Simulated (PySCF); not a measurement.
Geometry relaxation of B₂H₄F (charge −1) (part 1 of 2)

System: B₂H₄F, charge −1, SMILES B[BH2-]F.
Method: HF/6-31G, RHF (PySCF 2.14.0).

The geometry comes from this level: GFN2-xTB.

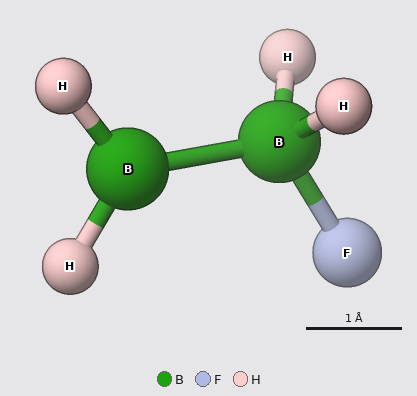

Fig. 1: The structure as given in the input (ball-and-stick view, seen at a tilt).

**Summary**

```json
{"quantity": "outcome", "value": "converged"}
{"quantity": "total energy", "value": "−151.091560 hartree"}
{"quantity": "basis functions", "value": "35"}
{"quantity": "HOMO", "value": "−4.20 eV"}
{"quantity": "LUMO", "value": "8.14 eV"}
{"quantity": "hardware", "value": "1 thread of Arm Neoverse V1, 24 GiB of memory available, shared host"}
{"quantity": "wall time", "value": "6.3 s"}
{"quantity": "peak memory", "value": "0.13 GiB"}
```

**Remarks**

Also noted for this run: dipole of an ion depends on the origin.

**Input file (job.py)**
```python
from pyscf import gto
from pyscf.geomopt.geometric_solver import kernel as optimise

mol = gto.M(
    atom='''
B     -0.557490    -0.547080    -0.606600
B      0.368860     0.392230     0.434760
F      1.833710     0.217080     0.299000
H     -1.752900    -0.488230    -0.588920
H     -0.165490    -1.324120    -1.424330
H      0.111990     0.150390     1.619360
H      0.161310     1.599740     0.266740
''',
    spin=0,
    basis='6-31g',
    verbose=3,
    max_memory=1860,
    charge=-1,
)

mf = mol.RHF()
mf.conv_tol = 1e-10
converged, mol_eq = optimise(mf, maxsteps=60, convergence_set='GAU_TIGHT')
print('converged:', converged)
print(mol_eq.tostring())

mf.reset(mol_eq)
mol = mol_eq
mf.kernel()
if not mf.converged:
    mf = mf.newton().run(mf.mo_coeff, mf.mo_occ)
etot = mf.e_tot
print('E = %.10f Eh' % etot)
```

Launched with:
```bash
OMP_NUM_THREADS=1 python job.py
```

**Output**
```
#|     Arguments passed to driver run_optimizer():      |#
convergence_set           GAU_TIGHT
customengine              <pyscf.geomopt.geometric_solver.PySCFEngine object>
maxiter                   60
----------------------------------------------------------
Custom engine selected.
Bonds will be generated from interatomic distances less than 1.20 times sum of covalent radii
21 internal coordinates being used (instead of 21 Cartesians)
Internal coordinate system (atoms numbered from 1):
Distance 1-2
Distance 1-4
Distance 1-5
Distance 2-3
Distance 2-6
Distance 2-7
Angle 2-1-5
Angle 4-1-5
Angle 1-2-3
Angle 1-2-6
Angle 1-2-7
Angle 3-2-6
Angle 3-2-7
Angle 6-2-7
Out-of-Plane 1-2-4-5
Dihedral 4-1-2-3
Dihedral 4-1-2-6
Dihedral 4-1-2-7
Dihedral 5-1-2-3
Dihedral 5-1-2-6
Dihedral 5-1-2-7
Translation-X 1-7
Translation-Y 1-7
Translation-Z 1-7
Rotation-A 1-7
Rotation-B 1-7
Rotation-C 1-7
<class 'geometric.internal.Distance'> : 6
<class 'geometric.internal.Angle'> : 8
<class 'geometric.internal.OutOfPlane'> : 1
<class 'geometric.internal.Dihedral'> : 6
<class 'geometric.internal.TranslationX'> : 1
<class 'geometric.internal.TranslationY'> : 1
<class 'geometric.internal.TranslationZ'> : 1
<class 'geometric.internal.RotationA'> : 1
<class 'geometric.internal.RotationB'> : 1
<class 'geometric.internal.RotationC'> : 1
> ===== Optimization Info: ====
> Job type: Energy minimization
> Maximum number of optimization cycles: 60
> Initial / maximum trust radius (Angstrom): 0.100 / 0.300
> Convergence Criteria:
> Will converge when all 5 criteria are reached:
>  |Delta-E| < 1.00e-06
>  RMS-Grad  < 1.00e-05
>  Max-Grad  < 1.50e-05
>  RMS-Disp  < 4.00e-05
>  Max-Disp  < 6.00e-05
> === End Optimization Info ===

Geometry optimization cycle 1
Cartesian coordinates (Angstrom)
 Atom        New coordinates             dX        dY        dZ
   B  -0.557490  -0.547080  -0.606600    0.000000  0.000000  0.000000
   B   0.368860   0.392230   0.434760    0.000000 -0.000000  0.000000
   F   1.833710   0.217080   0.299000    0.000000  0.000000  0.000000
   H  -1.752900  -0.488230  -0.588920    0.000000  0.000000  0.000000
   H  -0.165490  -1.324120  -1.424330    0.000000  0.000000  0.000000
   H   0.111990   0.150390   1.619360    0.000000  0.000000 -0.000000
   H   0.161310   1.599740   0.266740    0.000000  0.000000  0.000000

WARN: Mole.unit (angstrom) is changed to Bohr

converged SCF energy = -151.089395674179
--------------- RHF_Scanner gradients ---------------
         x                y                z
0 B     0.0022762037    -0.0011708588    -0.0011986356
1 B    -0.0092101684    -0.0096038994    -0.0102410568
2 F    -0.0147008836     0.0055680245     0.0053235778
3 H     0.0090080257    -0.0005588058    -0.0002715218
4 H    -0.0039813641     0.0056329533     0.0059003625
5 H     0.0083617968     0.0023256712    -0.0019270355
6 H     0.0082463899    -0.0021930850     0.0024143094
----------------------------------------------
cycle 1: E = -151.089395674  dE = -151.089  norm(grad) = 0.0297825
Step    0 : Gradient = 1.126e-02/1.679e-02 (rms/max) Energy = -151.0893956742
Hessian Eigenvalues: 2.30000e-02 2.62880e-02 5.00000e-02 ... 2.48864e-01 2.50928e-01 3.43964e-01

Geometry optimization cycle 2
Cartesian coordinates (Angstrom)
 Atom        New coordinates             dX        dY        dZ
   B  -0.555990  -0.540931  -0.600085    0.001500  0.006149  0.006515
   B   0.401731   0.404196   0.448225    0.032871  0.011966  0.013465
   F   1.884253   0.199760   0.283012    0.050543 -0.017320 -0.015988
   H  -1.770458  -0.479557  -0.579905   -0.017558  0.008673  0.009015
   H  -0.157385  -1.330200  -1.430784    0.008105 -0.006080 -0.006454
   H   0.074265   0.143069   1.621343   -0.037725 -0.007321  0.001983
   H   0.123574   1.603672   0.258204   -0.037736  0.003932 -0.008536
converged SCF energy = -151.091514243744
--------------- RHF_Scanner gradients ---------------
         x                y                z
0 B    -0.0004498461     0.0006222490     0.0006340515
1 B    -0.0004116314    -0.0013235127    -0.0013420413
2 F     0.0027382017    -0.0005129498    -0.0004480603
3 H    -0.0000674165    -0.0004252236    -0.0004699347
4 H     0.0000542461     0.0005663776     0.0006177493
5 H    -0.0009193873     0.0002739478     0.0007332179
6 H    -0.0009441666     0.0007991118     0.0002750176
----------------------------------------------
cycle 2: E = -151.091514244  dE = -0.00211857  norm(grad) = 0.00410494
Step    1 : Displace = 3.423e-02/5.577e-02 (rms/max) Trust = 1.000e-01 (=) Grad = 1.552e-03/2.822e-03 (rms/max) E (change) = -151.0915142437 (-2.119e-03) Quality = 0.922
Hessian Eigenvalues: 2.29999e-02 2.62880e-02 5.00000e-02 ... 2.45841e-01 2.50045e-01 3.61827e-01

Geometry optimization cycle 3
Cartesian coordinates (Angstrom)
 Atom        New coordinates             dX        dY        dZ
   B  -0.551500  -0.545111  -0.604408    0.004491 -0.004181 -0.004323
   B   0.399355   0.405063   0.448943   -0.002376  0.000866  0.000719
   F   1.879244   0.204925   0.288398   -0.005009  0.005166  0.005386
   H  -1.765158  -0.470914  -0.570187    0.005299  0.008642  0.009718
   H  -0.160402  -1.337265  -1.438583   -0.003017 -0.007065 -0.007799
   H   0.074398   0.140652   1.620112    0.000133 -0.002416 -0.001231
   H   0.124053   1.602660   0.255735    0.000479 -0.001012 -0.002470
converged SCF energy = -151.091551354578
--------------- RHF_Scanner gradients ---------------
         x                y                z
0 B     0.0000995272    -0.0003852850    -0.0004171215
1 B    -0.0008890605    -0.0001090176    -0.0001092666
2 F     0.0003964002    -0.0002516150    -0.0002582932
3 H     0.0000656878     0.0004432735     0.0004684345
4 H     0.0004179331    -0.0001572539    -0.0001482868
5 H    -0.0000369013     0.0001990520     0.0002589154
6 H    -0.0000535866     0.0002608461     0.0002056182
----------------------------------------------
cycle 3: E = -151.091551355  dE = -3.71108e-05  norm(grad) = 0.00151545
Step    2 : Displace = 8.245e-03/1.405e-02 (rms/max) Trust = 1.414e-01 (+) Grad = 5.728e-04/9.024e-04 (rms/max) E (change) = -151.0915513546 (-3.711e-05) Quality = 0.810
Hessian Eigenvalues: 2.29980e-02 2.62879e-02 5.00000e-02 ... 2.47249e-01 2.78274e-01 3.41568e-01

Geometry optimization cycle 4
Cartesian coordinates (Angstrom)
 Atom        New coordinates             dX        dY        dZ
   B  -0.553254  -0.543723  -0.603005   -0.001754  0.001388  0.001402
   B   0.400459   0.405718   0.449599    0.001104  0.000656  0.000655
   F   1.879275   0.206217   0.289834    0.000032  0.001292  0.001437
   H  -1.767410  -0.475152  -0.574608   -0.002252 -0.004237 -0.004421
   H  -0.162093  -1.335558  -1.436896   -0.001692  0.001707  0.001688
   H   0.076567   0.139925   1.619976    0.002170 -0.000727 -0.000136
   H   0.126446   1.602582   0.255110    0.002392 -0.000078 -0.000624
converged SCF energy = -151.091559542668
--------------- RHF_Scanner gradients ---------------
         x                y                z
0 B    -0.0001147003    -0.0000371325    -0.0000488324
1 B    -0.0002287073    -0.0000337270    -0.0000263949
2 F    -0.0000212261     0.0000276998     0.0000246175
3 H     0.0000337908    -0.0000027998    -0.0000072767
4 H     0.0000771038     0.0000251810     0.0000326580
5 H     0.0001324567     0.0000666611    -0.0000379587
6 H     0.0001212824    -0.0000458826     0.0000631872
----------------------------------------------
cycle 4: E = -151.091559543  dE = -8.18809e-06  norm(grad) = 0.000354922
Step    3 : Displace = 3.281e-03/6.499e-03 (rms/max) Trust = 2.000e-01 (+) Grad = 1.341e-04/2.327e-04 (rms/max) E (change) = -151.0915595427 (-8.188e-06) Quality = 0.967
Hessian Eigenvalues: 2.29934e-02 2.62874e-02 5.00000e-02 ... 2.48255e-01 2.89502e-01 3.40571e-01

Geometry optimization cycle 5
Cartesian coordinates (Angstrom)
 Atom        New coordinates             dX        dY        dZ
   B  -0.552656  -0.543706  -0.602980    0.000598  0.000017  0.000026
   B   0.401030   0.405765   0.449610    0.000570  0.000046  0.000012
   F   1.879908   0.206586   0.290311    0.000633  0.000369  0.000476
   H  -1.766832  -0.474452  -0.573708    0.000578  0.000699  0.000900
   H  -0.162844  -1.335827  -1.437259   -0.000751 -0.000269 -0.000364
   H   0.075694   0.139286   1.619592   -0.000873 -0.000639 -0.000384
   H   0.125690   1.602358   0.254444   -0.000755 -0.000224 -0.000667
converged SCF energy = -151.091560182815
--------------- RHF_Scanner gradients ---------------
         x                y                z
0 B    -0.0000592599    -0.0000257738    -0.0000318659
1 B    -0.0000779506     0.0000486890     0.0000590969
2 F     0.0000341421    -0.0000269254    -0.0000293213
3 H     0.0000140377     0.0000005527    -0.0000023012
4 H     0.0000439475     0.0000174486     0.0000219708
5 H     0.0000255854     0.0000059376    -0.0000202383
6 H     0.0000194979    -0.0000199287     0.0000026590
----------------------------------------------
cycle 5: E = -151.091560183  dE = -6.40147e-07  norm(grad) = 0.000157119
Step    4 : Displace = 9.438e-04/1.279e-03 (rms/max) Trust = 2.828e-01 (+) Grad = 5.939e-05/1.093e-04 (rms/max) E (change) = -151.0915601828 (-6.401e-07) Quality = 1.285
Hessian Eigenvalues: 2.29514e-02 2.62819e-02 4.99996e-02 ... 2.50764e-01 2.90913e-01 3.46330e-01

Geometry optimization cycle 6
Cartesian coordinates (Angstrom)
 Atom        New coordinates             dX        dY        dZ
   B  -0.552236  -0.543824  -0.603109    0.000420 -0.000118 -0.000129
   B   0.401398   0.405678   0.449480    0.000368 -0.000086 -0.000130
   F   1.880335   0.207230   0.291072    0.000426  0.000644  0.000761
   H  -1.766420  -0.473950  -0.573028    0.000413  0.000503  0.000680
   H  -0.163697  -1.336221  -1.437767   -0.000853 -0.000394 -0.000507
   H   0.075249   0.138944   1.619270   -0.000445 -0.000342 -0.000322
   H   0.125362   1.602151   0.254092   -0.000329 -0.000207 -0.000352
converged SCF energy = -151.091560349355
```
